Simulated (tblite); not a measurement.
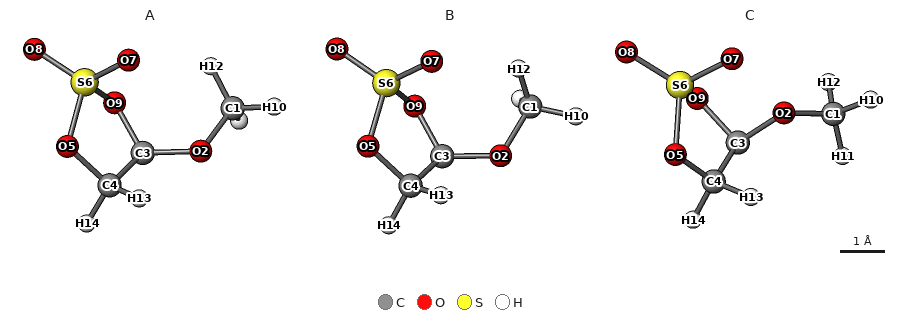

3 geometries from one relaxation of C$_{3}$H$_{5}$O$_{5}$S (multiplicity 2), in shuffled order. A ball-and-stick model, seen at a tilt.

Theory: GFN2-xTB geometry optimisation, gas phase (tblite 0.8.0). 

Order the frames from highest to lowest energy.

C, A, B. They are steps 0, 79, 125, at +40.5 kcal/mol, +0.65 kcal/mol relative to the last. The atom that moves furthest after the best rigid fit is H11 (1.57 Å). Largest moves by element: H 1.57 Å, O 1.13 Å, C 0.36 Å, S 0.24 Å. Some distances before and after: O2–S6 2.615 → 3.285 Å, O5–S6 1.683 → 1.603 Å, S6–O7 1.496 → 1.421 Å, S6–O9 1.699 → 1.632 Å. Bond angles that change, for instance: O2–C3–O9 103.1° → 118.5°, O2–C3–C4 106.9° → 115.4°, C3–O9–S6 97.2° → 105.2°. Among other motions, torsion angles change about O2–C3 by about 95°. Over 125 geometry steps the energy falls by 40.5 kcal/mol. The run took 0.84 s on 1 thread of Arm Neoverse V1, with other jobs on the host.
